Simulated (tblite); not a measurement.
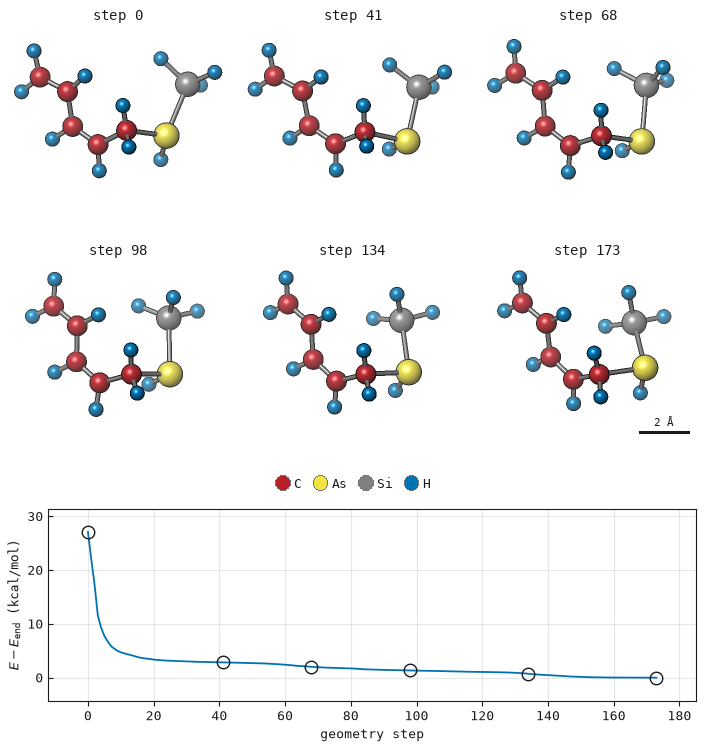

Frames of a relaxation of C$_{5}$H$_{11}$AsSi, marked on the history of the run. A ball-and-stick model, seen at a tilt.

Level of theory: GFN2-xTB geometry optimisation, gas phase (tblite). 

Describe the path.

The energy falls by 27.1 kcal/mol in 173 geometry steps. The atom that moves furthest after the best rigid fit is an H atom (2.33 Å). Largest moves by element: H 2.33 Å, Si 0.97 Å, As 0.66 Å, C 0.61 Å. Among the contacts that change: C–C 1.287 → 1.338 Å, As–C 1.963 → 2.010 Å, As–H 1.552 → 1.508 Å, C–H 1.129 → 1.096 Å. Bond angles that change, for instance: Si–As–H 111.7° → 92.8°, C–As–H 113.1° → 94.7°, C–As–Si 112.0° → 99.6°. The run took 2.4 s on 1 thread of Arm Neoverse N1, with other jobs on the host. From step 0 to 41: an H atom moves most (0.50 Å), energy −24.2 kcal/mol. From step 41 to 68: an H atom moves most (0.73 Å), energy −0.83 kcal/mol. From step 68 to 98: an H atom moves most (0.82 Å), energy −0.66 kcal/mol. From step 98 to 134: an H atom moves most (0.63 Å), energy −0.62 kcal/mol. From step 134 to 173: an H atom moves most (0.56 Å), energy −0.73 kcal/mol.

| step | E − E(0), kcal/mol |
| --- | --- |
| 0 | 0.00 |
| 1 | -5.04 |
| 2 | -9.70 |
| 3 | -15.50 |
| 4 | -17.75 |
| 5 | -19.32 |
| 6 | -20.32 |
| 7 | -21.19 |
| 8 | -21.66 |
| 9 | -22.09 |
| 10 | -22.35 |
| 19 | -23.62 |
| 27 | -23.97 |
| 36 | -24.16 |
| 44 | -24.27 |
| 53 | -24.40 |
| 61 | -24.70 |
| 70 | -25.13 |
| 79 | -25.32 |
| 87 | -25.57 |
| 96 | -25.70 |
| 104 | -25.79 |
| 113 | -25.93 |
| 122 | -26.02 |
| 130 | -26.16 |
| 139 | -26.56 |
| 147 | -26.86 |
| 156 | -27.01 |
| 164 | -27.05 |
| 173 | -27.06 |
